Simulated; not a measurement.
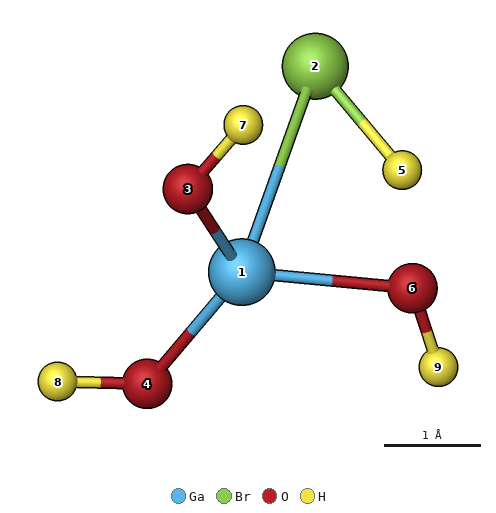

Fig. 1: The input geometry (ball-and-stick view, seen at a tilt; atoms are numbered from 1 in the order of the input). Sticks mark near contacts. Bond lengths as drawn: Br–Ga 2.91 Å, Br–H 1.51 Å, Ga–O 1.76 to 1.83 Å and H–O 0.95 to 0.96 Å.

# Molecular dynamics, with input and output: GaH₄BrO₃ (part 1 of 4)

- system: GaH₄BrO₃
- method: RKS BHLYP-D4/def2-SVP

It belongs to a series of runs on one base structure; here: dynamics from the highest image of the converged band. Figures and captions count atoms from 1; the log counts them from 0 in places.

## Input file
```yaml
crystal:
  periodic: [false, false, false]
  atoms:
    - { symbol: Ga, position_ang: [-0.39597, 0.26379, -0.098118] }
    - { symbol: Br, position_ang: [1.440161, -1.944155, -0.547923] }
    - { symbol: O, position_ang: [-0.410174, 1.074271, -1.658788] }
    - { symbol: O, position_ang: [-1.853929, -0.329235, 0.688565] }
    - { symbol: H, position_ang: [1.605147, -0.857404, 0.482091] }
    - { symbol: O, position_ang: [1.011936, 0.457738, 1.05033] }
    - { symbol: H, position_ang: [0.437921, 1.287046, -2.039546] }
    - { symbol: H, position_ang: [-2.629185, -0.42298, 0.141195] }
    - { symbol: H, position_ang: [0.794293, 0.470929, 1.982194] }
basis:
  gaussian: { orbitals: def2-SVP }
hamiltonian:
  xc: { name: BHLYP }
  dispersion: d4
md:
  timestep: 0.5
  n_steps: 200
  ensemble: nve
  temperature: 300.0
  initial_velocities: maxwell_boltzmann
  seed: 8067
```

Hardware: 4 threads of Arm Neoverse N1, 16 GiB of memory available, shared host.

Run as:
```bash
dft run input.yaml --threads 4 --pin off --max-ram 5120MiB --backend cpu --events-out ev --progress --plain --runs-dir out
```

## What the program printed
```
Engine: dft, aarch64-unknown-linux-gnu
Functional definition: BHLYP
  parameter a = 0.5
  exchange = (1 - a)*b88_x + a*exact_x
  correlation = lyp_c
1300 factors; integrals over basis functions are off by at most 2.6e-4 eV
mean field evaluation 1: about -128599.6157 eV, gradient 7.4e1 eV
mean field evaluation 2: about -128594.1501 eV, gradient 9.3e1 eV
mean field evaluation 4: about -128608.9246 eV, gradient 2.0e0 eV
mean field evaluation 8: about -128608.9652 eV, gradient 1.7e-1 eV
mean field evaluation 16: about -128608.9653 eV, gradient 3.5e-5 eV
mean field -128608.96525280 eV, -4726.2922987526 hartree, gradient 3.5e-5 eV, S^2 0.000000; 0 other end points of the search recorded, 0 dependent functions left out
the calculation of the forces begins
reference -128608.96542525 eV, -4726.2923050900 hartree; 47, 47 occupied and 79, 79 virtual orbitals, 1300 factors
md step     0: t =     0.00 fs  T =   300.0 K  F+E_penalty+E_count = -128609.25425255 eV  E_kin = 0.271446 eV  conserved = -128608.98280656 eV  (28 SCF iters)
these checks for a lower state are left out or cut short: starts, cluster_reference, orbital_swaps, neighbouring_geometries, increment
1300 factors; integrals over basis functions are off by at most 2.6e-4 eV
mean field -128608.95494143 eV, -4726.2919198169 hartree, gradient 2.0e-5 eV, S^2 0.000000; 0 other end points of the search recorded, 0 dependent functions left out
the calculation of the forces begins
reference -128608.95511399 eV, -4726.2919261585 hartree; 47, 47 occupied and 79, 79 virtual orbitals, 1300 factors
md step     1: t =     0.50 fs  T =   288.9 K  F+E_penalty+E_count = -128609.24384091 eV  E_kin = 0.261399 eV  conserved = -128608.98244222 eV  (32 SCF iters, 3 dispersion substeps)
[... from here on the SCF iterations and repeated set-up lines of each step are left out, up to the last step ...]
md step     2: t =     1.00 fs  T =   260.8 K  F+E_penalty+E_count = -128609.21756763 eV  E_kin = 0.235932 eV  conserved = -128608.98163571 eV  (31 SCF iters, 3 dispersion substeps)
md step     3: t =     1.50 fs  T =   228.7 K  F+E_penalty+E_count = -128609.18771327 eV  E_kin = 0.206897 eV  conserved = -128608.98081615 eV  (32 SCF iters, 3 dispersion substeps)
md step     4: t =     2.00 fs  T =   206.0 K  F+E_penalty+E_count = -128609.16680503 eV  E_kin = 0.186386 eV  conserved = -128608.98041856 eV  (31 SCF iters, 3 dispersion substeps)
md step     5: t =     2.50 fs  T =   199.3 K  F+E_penalty+E_count = -128609.16096142 eV  E_kin = 0.180344 eV  conserved = -128608.98061786 eV  (32 SCF iters, 3 dispersion substeps)
md step     6: t =     3.00 fs  T =   205.5 K  F+E_penalty+E_count = -128609.16718441 eV  E_kin = 0.185952 eV  conserved = -128608.98123290 eV  (31 SCF iters, 3 dispersion substeps)
md step     7: t =     3.50 fs  T =   214.5 K  F+E_penalty+E_count = -128609.17601004 eV  E_kin = 0.194119 eV  conserved = -128608.98189144 eV  (33 SCF iters, 3 dispersion substeps)
md step     8: t =     4.00 fs  T =   215.4 K  F+E_penalty+E_count = -128609.17718219 eV  E_kin = 0.194919 eV  conserved = -128608.98226352 eV  (32 SCF iters, 3 dispersion substeps)
md step     9: t =     4.50 fs  T =   201.9 K  F+E_penalty+E_count = -128609.16488792 eV  E_kin = 0.182716 eV  conserved = -128608.98217192 eV  (33 SCF iters, 3 dispersion substeps)
md step    10: t =     5.00 fs  T =   175.7 K  F+E_penalty+E_count = -128609.14062905 eV  E_kin = 0.159006 eV  conserved = -128608.98162289 eV  (32 SCF iters, 3 dispersion substeps)
md step    11: t =     5.50 fs  T =   146.1 K  F+E_penalty+E_count = -128609.11303914 eV  E_kin = 0.132195 eV  conserved = -128608.98084442 eV  (33 SCF iters, 3 dispersion substeps)
md step    12: t =     6.00 fs  T =   125.9 K  F+E_penalty+E_count = -128609.09416442 eV  E_kin = 0.113907 eV  conserved = -128608.98025747 eV  (33 SCF iters, 3 dispersion substeps)
md step    13: t =     6.50 fs  T =   124.6 K  F+E_penalty+E_count = -128609.09295652 eV  E_kin = 0.112710 eV  conserved = -128608.98024662 eV  (26 SCF iters, 3 dispersion substeps)
md step    14: t =     7.00 fs  T =   142.2 K  F+E_penalty+E_count = -128609.10953415 eV  E_kin = 0.128684 eV  conserved = -128608.98084980 eV  (33 SCF iters, 3 dispersion substeps)
md step    15: t =     7.50 fs  T =   169.1 K  F+E_penalty+E_count = -128609.13466917 eV  E_kin = 0.152965 eV  conserved = -128608.98170444 eV  (32 SCF iters, 3 dispersion substeps)
md step    16: t =     8.00 fs  T =   191.1 K  F+E_penalty+E_count = -128609.15523316 eV  E_kin = 0.172909 eV  conserved = -128608.98232407 eV  (33 SCF iters, 3 dispersion substeps)
md step    17: t =     8.50 fs  T =   198.1 K  F+E_penalty+E_count = -128609.16163424 eV  E_kin = 0.179232 eV  conserved = -128608.98240256 eV  (29 SCF iters, 3 dispersion substeps)
md step    18: t =     9.00 fs  T =   188.7 K  F+E_penalty+E_count = -128609.15264661 eV  E_kin = 0.170718 eV  conserved = -128608.98192904 eV  (32 SCF iters, 3 dispersion substeps)
md step    19: t =     9.50 fs  T =   170.7 K  F+E_penalty+E_count = -128609.13563955 eV  E_kin = 0.154477 eV  conserved = -128608.98116272 eV  (32 SCF iters, 3 dispersion substeps)
md step    20: t =    10.00 fs  T =   156.9 K  F+E_penalty+E_count = -128609.12249721 eV  E_kin = 0.141970 eV  conserved = -128608.98052721 eV  (33 SCF iters, 3 dispersion substeps)
md step    21: t =    10.50 fs  T =   157.6 K  F+E_penalty+E_count = -128609.12302398 eV  E_kin = 0.142626 eV  conserved = -128608.98039773 eV  (32 SCF iters, 3 dispersion substeps)
md step    22: t =    11.00 fs  T =   175.0 K  F+E_penalty+E_count = -128609.13922751 eV  E_kin = 0.158374 eV  conserved = -128608.98085398 eV  (33 SCF iters, 3 dispersion substeps)
md step    23: t =    11.50 fs  T =   201.7 K  F+E_penalty+E_count = -128609.16409133 eV  E_kin = 0.182460 eV  conserved = -128608.98163159 eV  (32 SCF iters, 3 dispersion substeps)
md step    24: t =    12.00 fs  T =   224.6 K  F+E_penalty+E_count = -128609.18556372 eV  E_kin = 0.203246 eV  conserved = -128608.98231763 eV  (32 SCF iters, 3 dispersion substeps)
md step    25: t =    12.50 fs  T =   232.5 K  F+E_penalty+E_count = -128609.19294010 eV  E_kin = 0.210357 eV  conserved = -128608.98258274 eV  (33 SCF iters, 3 dispersion substeps)
md step    26: t =    13.00 fs  T =   220.8 K  F+E_penalty+E_count = -128609.18209682 eV  E_kin = 0.199802 eV  conserved = -128608.98229450 eV  (32 SCF iters, 3 dispersion substeps)
md step    27: t =    13.50 fs  T =   194.6 K  F+E_penalty+E_count = -128609.15759700 eV  E_kin = 0.176037 eV  conserved = -128608.98155996 eV  (32 SCF iters, 3 dispersion substeps)
md step    28: t =    14.00 fs  T =   166.0 K  F+E_penalty+E_count = -128609.13089594 eV  E_kin = 0.150162 eV  conserved = -128608.98073357 eV  (33 SCF iters, 3 dispersion substeps)
md step    29: t =    14.50 fs  T =   148.6 K  F+E_penalty+E_count = -128609.11473414 eV  E_kin = 0.134451 eV  conserved = -128608.98028346 eV  (32 SCF iters, 3 dispersion substeps)
md step    30: t =    15.00 fs  T =   149.8 K  F+E_penalty+E_count = -128609.11600469 eV  E_kin = 0.135523 eV  conserved = -128608.98048200 eV  (32 SCF iters, 3 dispersion substeps)
md step    31: t =    15.50 fs  T =   166.3 K  F+E_penalty+E_count = -128609.13169340 eV  E_kin = 0.150512 eV  conserved = -128608.98118174 eV  (33 SCF iters, 3 dispersion substeps)
md step    32: t =    16.00 fs  T =   186.9 K  F+E_penalty+E_count = -128609.15107820 eV  E_kin = 0.169141 eV  conserved = -128608.98193750 eV  (33 SCF iters, 3 dispersion substeps)
md step    33: t =    16.50 fs  T =   199.1 K  F+E_penalty+E_count = -128609.16245162 eV  E_kin = 0.180120 eV  conserved = -128608.98233120 eV  (32 SCF iters, 3 dispersion substeps)
md step    34: t =    17.00 fs  T =   196.1 K  F+E_penalty+E_count = -128609.15962503 eV  E_kin = 0.177444 eV  conserved = -128608.98218129 eV  (32 SCF iters, 3 dispersion substeps)
md step    35: t =    17.50 fs  T =   180.5 K  F+E_penalty+E_count = -128609.14487690 eV  E_kin = 0.163304 eV  conserved = -128608.98157273 eV  (30 SCF iters, 3 dispersion substeps)
md step    36: t =    18.00 fs  T =   162.3 K  F+E_penalty+E_count = -128609.12762933 eV  E_kin = 0.146813 eV  conserved = -128608.98081654 eV  (33 SCF iters, 3 dispersion substeps)
md step    37: t =    18.50 fs  T =   153.8 K  F+E_penalty+E_count = -128609.11953020 eV  E_kin = 0.139194 eV  conserved = -128608.98033639 eV  (33 SCF iters, 3 dispersion substeps)
md step    38: t =    19.00 fs  T =   163.0 K  F+E_penalty+E_count = -128609.12791151 eV  E_kin = 0.147478 eV  conserved = -128608.98043339 eV  (33 SCF iters, 3 dispersion substeps)
md step    39: t =    19.50 fs  T =   188.1 K  F+E_penalty+E_count = -128609.15124272 eV  E_kin = 0.170176 eV  conserved = -128608.98106653 eV  (33 SCF iters, 3 dispersion substeps)
md step    40: t =    20.00 fs  T =   218.7 K  F+E_penalty+E_count = -128609.17975222 eV  E_kin = 0.197872 eV  conserved = -128608.98187976 eV  (32 SCF iters, 3 dispersion substeps)
md step    41: t =    20.50 fs  T =   241.4 K  F+E_penalty+E_count = -128609.20082884 eV  E_kin = 0.218382 eV  conserved = -128608.98244641 eV  (32 SCF iters, 3 dispersion substeps)
md step    42: t =    21.00 fs  T =   246.6 K  F+E_penalty+E_count = -128609.20563764 eV  E_kin = 0.223148 eV  conserved = -128608.98248982 eV  (32 SCF iters, 3 dispersion substeps)
md step    43: t =    21.50 fs  T =   233.8 K  F+E_penalty+E_count = -128609.19351109 eV  E_kin = 0.211536 eV  conserved = -128608.98197468 eV  (32 SCF iters, 3 dispersion substeps)
md step    44: t =    22.00 fs  T =   211.5 K  F+E_penalty+E_count = -128609.17247262 eV  E_kin = 0.191338 eV  conserved = -128608.98113450 eV  (33 SCF iters, 3 dispersion substeps)
md step    45: t =    22.50 fs  T =   193.5 K  F+E_penalty+E_count = -128609.15548486 eV  E_kin = 0.175071 eV  conserved = -128608.98041377 eV  (33 SCF iters, 3 dispersion substeps)
md step    46: t =    23.00 fs  T =   191.5 K  F+E_penalty+E_count = -128609.15355175 eV  E_kin = 0.173318 eV  conserved = -128608.98023354 eV  (33 SCF iters, 3 dispersion substeps)
md step    47: t =    23.50 fs  T =   208.6 K  F+E_penalty+E_count = -128609.16938342 eV  E_kin = 0.188708 eV  conserved = -128608.98067514 eV  (33 SCF iters, 3 dispersion substeps)
md step    48: t =    24.00 fs  T =   237.4 K  F+E_penalty+E_count = -128609.19618645 eV  E_kin = 0.214773 eV  conserved = -128608.98141304 eV  (33 SCF iters, 3 dispersion substeps)
md step    49: t =    24.50 fs  T =   265.9 K  F+E_penalty+E_count = -128609.22253422 eV  E_kin = 0.240557 eV  conserved = -128608.98197729 eV  (32 SCF iters, 3 dispersion substeps)
md step    50: t =    25.00 fs  T =   284.6 K  F+E_penalty+E_count = -128609.23956551 eV  E_kin = 0.257514 eV  conserved = -128608.98205167 eV  (33 SCF iters, 3 dispersion substeps)
md step    51: t =    25.50 fs  T =   292.3 K  F+E_penalty+E_count = -128609.24603134 eV  E_kin = 0.264450 eV  conserved = -128608.98158161 eV  (32 SCF iters, 3 dispersion substeps)
md step    52: t =    26.00 fs  T =   296.8 K  F+E_penalty+E_count = -128609.24926785 eV  E_kin = 0.268509 eV  conserved = -128608.98075837 eV  (33 SCF iters, 3 dispersion substeps)
md step    53: t =    26.50 fs  T =   311.9 K  F+E_penalty+E_count = -128609.26216687 eV  E_kin = 0.282188 eV  conserved = -128608.97997913 eV  (32 SCF iters, 3 dispersion substeps)
md step    54: t =    27.00 fs  T =   350.6 K  F+E_penalty+E_count = -128609.29698315 eV  E_kin = 0.317268 eV  conserved = -128608.97971474 eV  (28 SCF iters, 3 dispersion substeps)
md step    55: t =    27.50 fs  T =   417.6 K  F+E_penalty+E_count = -128609.35818285 eV  E_kin = 0.377897 eV  conserved = -128608.98028540 eV  (31 SCF iters, 3 dispersion substeps)
md step    56: t =    28.00 fs  T =   504.1 K  F+E_penalty+E_count = -128609.43779928 eV  E_kin = 0.456089 eV  conserved = -128608.98170988 eV  (32 SCF iters, 3 dispersion substeps)
md step    57: t =    28.50 fs  T =   587.7 K  F+E_penalty+E_count = -128609.51550067 eV  E_kin = 0.531725 eV  conserved = -128608.98377519 eV  (32 SCF iters, 3 dispersion substeps)
md step    58: t =    29.00 fs  T =   637.2 K  F+E_penalty+E_count = -128609.56259491 eV  E_kin = 0.576512 eV  conserved = -128608.98608310 eV  (32 SCF iters, 3 dispersion substeps)
md step    59: t =    29.50 fs  T =   620.8 K  F+E_penalty+E_count = -128609.54943971 eV  E_kin = 0.561690 eV  conserved = -128608.98774939 eV  (31 SCF iters, 3 dispersion substeps)
md step    60: t =    30.00 fs  T =   522.7 K  F+E_penalty+E_count = -128609.46004072 eV  E_kin = 0.472988 eV  conserved = -128608.98705236 eV  (32 SCF iters, 3 dispersion substeps)
md step    61: t =    30.50 fs  T =   369.2 K  F+E_penalty+E_count = -128609.31658406 eV  E_kin = 0.334035 eV  conserved = -128608.98254948 eV  (32 SCF iters, 3 dispersion substeps)
md step    62: t =    31.00 fs  T =   241.2 K  F+E_penalty+E_count = -128609.19475152 eV  E_kin = 0.218211 eV  conserved = -128608.97654092 eV  (33 SCF iters, 3 dispersion substeps)
md step    63: t =    31.50 fs  T =   231.3 K  F+E_penalty+E_count = -128609.18452540 eV  E_kin = 0.209240 eV  conserved = -128608.97528495 eV  (33 SCF iters, 3 dispersion substeps)
md step    64: t =    32.00 fs  T =   356.8 K  F+E_penalty+E_count = -128609.30351241 eV  E_kin = 0.322869 eV  conserved = -128608.98064369 eV  (33 SCF iters, 3 dispersion substeps)
md step    65: t =    32.50 fs  T =   537.3 K  F+E_penalty+E_count = -128609.47296779 eV  E_kin = 0.486137 eV  conserved = -128608.98683088 eV  (31 SCF iters, 3 dispersion substeps)
md step    66: t =    33.00 fs  T =   670.9 K  F+E_penalty+E_count = -128609.59612205 eV  E_kin = 0.607033 eV  conserved = -128608.98908880 eV  (32 SCF iters, 3 dispersion substeps)
md step    67: t =    33.50 fs  T =   708.8 K  F+E_penalty+E_count = -128609.62909859 eV  E_kin = 0.641329 eV  conserved = -128608.98777003 eV  (31 SCF iters, 3 dispersion substeps)
md step    68: t =    34.00 fs  T =   660.5 K  F+E_penalty+E_count = -128609.58269582 eV  E_kin = 0.597648 eV  conserved = -128608.98504744 eV  (31 SCF iters, 3 dispersion substeps)
md step    69: t =    34.50 fs  T =   564.2 K  F+E_penalty+E_count = -128609.49292517 eV  E_kin = 0.510485 eV  conserved = -128608.98243997 eV  (32 SCF iters, 3 dispersion substeps)
md step    70: t =    35.00 fs  T =   460.3 K  F+E_penalty+E_count = -128609.39718330 eV  E_kin = 0.416520 eV  conserved = -128608.98066335 eV  (33 SCF iters, 3 dispersion substeps)
md step    71: t =    35.50 fs  T =   377.8 K  F+E_penalty+E_count = -128609.32180719 eV  E_kin = 0.341852 eV  conserved = -128608.97995535 eV  (32 SCF iters, 3 dispersion substeps)
md step    72: t =    36.00 fs  T =   328.6 K  F+E_penalty+E_count = -128609.27748663 eV  E_kin = 0.297324 eV  conserved = -128608.98016216 eV  (30 SCF iters, 3 dispersion substeps)
md step    73: t =    36.50 fs  T =   309.8 K  F+E_penalty+E_count = -128609.26114034 eV  E_kin = 0.280326 eV  conserved = -128608.98081414 eV  (33 SCF iters, 3 dispersion substeps)
md step    74: t =    37.00 fs  T =   311.1 K  F+E_penalty+E_count = -128609.26283015 eV  E_kin = 0.281458 eV  conserved = -128608.98137245 eV  (32 SCF iters, 3 dispersion substeps)
md step    75: t =    37.50 fs  T =   323.3 K  F+E_penalty+E_count = -128609.27397507 eV  E_kin = 0.292495 eV  conserved = -128608.98148008 eV  (32 SCF iters, 3 dispersion substeps)
md step    76: t =    38.00 fs  T =   344.7 K  F+E_penalty+E_count = -128609.29293969 eV  E_kin = 0.311858 eV  conserved = -128608.98108196 eV  (32 SCF iters, 3 dispersion substeps)
md step    77: t =    38.50 fs  T =   381.8 K  F+E_penalty+E_count = -128609.32590932 eV  E_kin = 0.345453 eV  conserved = -128608.98045602 eV  (32 SCF iters, 3 dispersion substeps)
md step    78: t =    39.00 fs  T =   444.7 K  F+E_penalty+E_count = -128609.38253471 eV  E_kin = 0.402372 eV  conserved = -128608.98016282 eV  (32 SCF iters, 3 dispersion substeps)
md step    79: t =    39.50 fs  T =   537.8 K  F+E_penalty+E_count = -128609.46739783 eV  E_kin = 0.486575 eV  conserved = -128608.98082273 eV  (33 SCF iters, 3 dispersion substeps)
md step    80: t =    40.00 fs  T =   650.0 K  F+E_penalty+E_count = -128609.57092443 eV  E_kin = 0.588153 eV  conserved = -128608.98277150 eV  (31 SCF iters, 3 dispersion substeps)
md step    81: t =    40.50 fs  T =   750.7 K  F+E_penalty+E_count = -128609.66500446 eV  E_kin = 0.679215 eV  conserved = -128608.98578983 eV  (32 SCF iters, 3 dispersion substeps)
md step    82: t =    41.00 fs  T =   794.4 K  F+E_penalty+E_count = -128609.70761904 eV  E_kin = 0.718780 eV  conserved = -128608.98883935 eV  (32 SCF iters, 3 dispersion substeps)
md step    83: t =    41.50 fs  T =   741.2 K  F+E_penalty+E_count = -128609.66040435 eV  E_kin = 0.670697 eV  conserved = -128608.98970732 eV  (32 SCF iters, 3 dispersion substeps)
md step    84: t =    42.00 fs  T =   592.7 K  F+E_penalty+E_count = -128609.52216193 eV  E_kin = 0.536309 eV  conserved = -128608.98585308 eV  (31 SCF iters, 3 dispersion substeps)
md step    85: t =    42.50 fs  T =   422.9 K  F+E_penalty+E_count = -128609.36111020 eV  E_kin = 0.382624 eV  conserved = -128608.97848597 eV  (31 SCF iters, 3 dispersion substeps)
md step    86: t =    43.00 fs  T =   347.6 K  F+E_penalty+E_count = -128609.28924894 eV  E_kin = 0.314477 eV  conserved = -128608.97477186 eV  (33 SCF iters, 3 dispersion substeps)
md step    87: t =    43.50 fs  T =   422.5 K  F+E_penalty+E_count = -128609.36108769 eV  E_kin = 0.382316 eV  conserved = -128608.97877138 eV  (32 SCF iters, 3 dispersion substeps)
md step    88: t =    44.00 fs  T =   590.3 K  F+E_penalty+E_count = -128609.51916842 eV  E_kin = 0.534137 eV  conserved = -128608.98503105 eV  (32 SCF iters, 3 dispersion substeps)
md step    89: t =    44.50 fs  T =   749.0 K  F+E_penalty+E_count = -128609.66572530 eV  E_kin = 0.677683 eV  conserved = -128608.98804267 eV  (32 SCF iters, 3 dispersion substeps)
md step    90: t =    45.00 fs  T =   835.3 K  F+E_penalty+E_count = -128609.74367226 eV  E_kin = 0.755812 eV  conserved = -128608.98785999 eV  (32 SCF iters, 3 dispersion substeps)
md step    91: t =    45.50 fs  T =   837.9 K  F+E_penalty+E_count = -128609.74450543 eV  E_kin = 0.758154 eV  conserved = -128608.98635165 eV  (30 SCF iters, 3 dispersion substeps)
md step    92: t =    46.00 fs  T =   773.5 K  F+E_penalty+E_count = -128609.68434885 eV  E_kin = 0.699838 eV  conserved = -128608.98451117 eV  (32 SCF iters, 3 dispersion substeps)
md step    93: t =    46.50 fs  T =   669.3 K  F+E_penalty+E_count = -128609.58820692 eV  E_kin = 0.605577 eV  conserved = -128608.98262969 eV  (31 SCF iters, 3 dispersion substeps)
md step    94: t =    47.00 fs  T =   555.8 K  F+E_penalty+E_count = -128609.48385186 eV  E_kin = 0.502912 eV  conserved = -128608.98093958 eV  (33 SCF iters, 3 dispersion substeps)
md step    95: t =    47.50 fs  T =   461.2 K  F+E_penalty+E_count = -128609.39705639 eV  E_kin = 0.417263 eV  conserved = -128608.97979289 eV  (32 SCF iters, 3 dispersion substeps)
md step    96: t =    48.00 fs  T =   404.7 K  F+E_penalty+E_count = -128609.34560594 eV  E_kin = 0.366162 eV  conserved = -128608.97944370 eV  (32 SCF iters, 3 dispersion substeps)
md step    97: t =    48.50 fs  T =   392.7 K  F+E_penalty+E_count = -128609.33515988 eV  E_kin = 0.355359 eV  conserved = -128608.97980128 eV  (33 SCF iters, 3 dispersion substeps)
md step    98: t =    49.00 fs  T =   419.8 K  F+E_penalty+E_count = -128609.36038225 eV  E_kin = 0.379888 eV  conserved = -128608.98049410 eV  (32 SCF iters, 3 dispersion substeps)
```

Timing: the BHLYP-D4/def2-SVP dynamics run behind this (9 atoms in its input) took 14 min of wall time on 4 threads of Arm Neoverse N1. The machine was shared, so the time is rough. The program was a development build.
